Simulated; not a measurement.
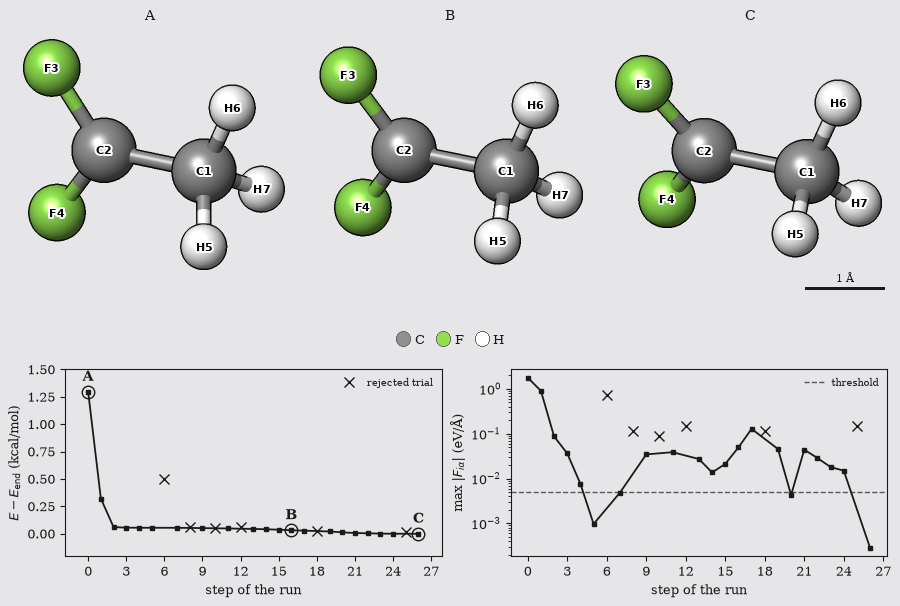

Frames of a relaxation of C$_{2}$H$_{3}$F$_{2}$ (charge +1), marked on the history of the run. Style: ball-and-stick. Shown from a free direction.

These are results of an electronic-structure code, RKS PBE0-D4/def2-TZVP, not measurements.

Input
```yaml
crystal:
  periodic: [false, false, false]
  atoms:
    - {symbol: C, position_ang: [-0.306500, 0.548160, -0.089410]}
    - {symbol: C, position_ang: [0.405260, -0.647980, 0.155900]}
    - {symbol: F, position_ang: [1.291120, -0.771440, 1.050660]}
    - {symbol: F, position_ang: [0.221900, -1.716980, -0.501430]}
    - {symbol: H, position_ang: [-0.191790, 0.862100, -1.144900]}
    - {symbol: H, position_ang: [-0.021970, 1.357510, 0.586750]}
    - {symbol: H, position_ang: [-1.398020, 0.368630, -0.057560]}
basis:
  gaussian: {orbitals: def2-TZVP}
total_charge: 1
hamiltonian: {xc: pbe0, dispersion: d4}
relax: {f_tol: 0.005, max_steps: 200}
```

Run as
```bash
dft run in.yaml --threads 2 --pin off --events-out ev --progress --plain --max-ram 4352MiB
```

Q: What happens along the run?

A: The largest move after the best rigid fit is that of F3, 0.33 Å. Largest moves by element: F 0.33 Å, H 0.27 Å, C 0.05 Å. Among the contacts that change: C1–C2 1.413 → 1.438 Å, C2–F3 1.265 → 1.246 Å, C1–H7 1.107 → 1.091 Å. Among the angles between lasting bonds that change: H5–C1–H7 100.1° → 107.4°, C2–C1–H5 110.7° → 105.4°, H6–C1–H7 111.1° → 114.2°. Among other motions, groups turn about C1–C2 by about 30°. After 20 accepted moves (26 points after the start) the energy has fallen by 1.30 kcal/mol. The largest force component goes from 1.8 to 0.00028 eV/Å. The line search rejected the trial steps at points 6, 8, 10, 12, 18, 25 of the run, counted from 0. The forces were under the threshold at step 5 (counted from 0), but the run went on from there. From step 0 to 16: F3 moves most (0.15 Å), energy −1.26 kcal/mol. From step 16 to 26: F3 moves most (0.17 Å), energy −0.03 kcal/mol.

```json
{"step": "0", "E − E(0), kcal/mol": "0.00", "largest force component, eV/Å": "1.7837", "note": ""}
{"step": "1", "E − E(0), kcal/mol": "-0.97", "largest force component, eV/Å": "0.9053", "note": ""}
{"step": "2", "E − E(0), kcal/mol": "-1.23", "largest force component, eV/Å": "0.0871", "note": ""}
{"step": "3", "E − E(0), kcal/mol": "-1.24", "largest force component, eV/Å": "0.0364", "note": ""}
{"step": "4", "E − E(0), kcal/mol": "-1.24", "largest force component, eV/Å": "0.0076", "note": ""}
{"step": "5", "E − E(0), kcal/mol": "-1.24", "largest force component, eV/Å": "0.0010", "note": ""}
{"step": "6", "E − E(0), kcal/mol": "-0.79", "largest force component, eV/Å": "0.7217", "note": "rejected"}
{"step": "7", "E − E(0), kcal/mol": "-1.24", "largest force component, eV/Å": "0.0048", "note": ""}
{"step": "8", "E − E(0), kcal/mol": "-1.23", "largest force component, eV/Å": "0.1157", "note": "rejected"}
{"step": "9", "E − E(0), kcal/mol": "-1.24", "largest force component, eV/Å": "0.0346", "note": ""}
{"step": "10", "E − E(0), kcal/mol": "-1.24", "largest force component, eV/Å": "0.0908", "note": "rejected"}
{"step": "11", "E − E(0), kcal/mol": "-1.25", "largest force component, eV/Å": "0.0388", "note": ""}
{"step": "12", "E − E(0), kcal/mol": "-1.23", "largest force component, eV/Å": "0.1495", "note": "rejected"}
{"step": "13", "E − E(0), kcal/mol": "-1.25", "largest force component, eV/Å": "0.0273", "note": ""}
{"step": "14", "E − E(0), kcal/mol": "-1.25", "largest force component, eV/Å": "0.0137", "note": ""}
{"step": "15", "E − E(0), kcal/mol": "-1.26", "largest force component, eV/Å": "0.0212", "note": ""}
{"step": "16", "E − E(0), kcal/mol": "-1.26", "largest force component, eV/Å": "0.0495", "note": ""}
{"step": "17", "E − E(0), kcal/mol": "-1.27", "largest force component, eV/Å": "0.1284", "note": ""}
{"step": "18", "E − E(0), kcal/mol": "-1.27", "largest force component, eV/Å": "0.1126", "note": "rejected"}
{"step": "19", "E − E(0), kcal/mol": "-1.28", "largest force component, eV/Å": "0.0457", "note": ""}
{"step": "20", "E − E(0), kcal/mol": "-1.28", "largest force component, eV/Å": "0.0043", "note": ""}
{"step": "21", "E − E(0), kcal/mol": "-1.29", "largest force component, eV/Å": "0.0441", "note": ""}
{"step": "22", "E − E(0), kcal/mol": "-1.29", "largest force component, eV/Å": "0.0287", "note": ""}
{"step": "23", "E − E(0), kcal/mol": "-1.29", "largest force component, eV/Å": "0.0181", "note": ""}
{"step": "24", "E − E(0), kcal/mol": "-1.30", "largest force component, eV/Å": "0.0150", "note": ""}
{"step": "25", "E − E(0), kcal/mol": "-1.28", "largest force component, eV/Å": "0.1497", "note": "rejected"}
{"step": "26", "E − E(0), kcal/mol": "-1.30", "largest force component, eV/Å": "0.0003", "note": ""}
```

Timing: the PBE0-D4/def2-TZVP relaxation behind this (7 atoms in its input) took 56 s of wall time on 2 threads of Arm Neoverse V1. The host was shared with other jobs. The program was a development build.
